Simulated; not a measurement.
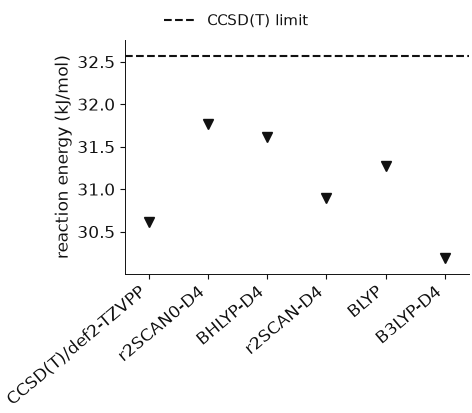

Electronic reaction energy of C₃H₉InO (CC[O][InH][CH3]) + C₂H₇NO (CNCO) → C₃H₉NO (CN(C)CO) + C₂H₇InO (C[O][InH][CH3]) (SMILES in brackets) at several levels (functionals in def2-TZVPP unless a basis is named), isolated molecules at PBE0-D4 triple-zeta geometries, minima by their frequencies, no zero-point or thermal terms. The line is frozen-core CCSD(T) at the basis limit (MP2 extrapolated from triple and quadruple zeta, plus CCSD(T) less MP2 in a smaller set). No dispersion term is added to BLYP. The distance of CCSD(T)/def2-TZVPP to the limit includes basis error. Core potentials past Kr.

Q: What range do the values span, the line included?

A: From 30.2 kJ/mol (B3LYP-D4) to 32.6 kJ/mol (CCSD(T) limit).

Q: What do zero-point energy and temperature add?

A: Zero-point change −2.3 kJ/mol; at 298.15 K and 1 bar the CCSD(T) limit plus thermal terms gives an enthalpy of reaction of 30.4 and a free energy of 31.0 kJ/mol (harmonic PBE0-D4 modes, ideal gas).

Caveats: outer-core shells are correlated without core-valence functions, which makes the correlated values less sure; spin-orbit coupling is left out, and with In it can shift these values; one conformer of each flexible molecule.
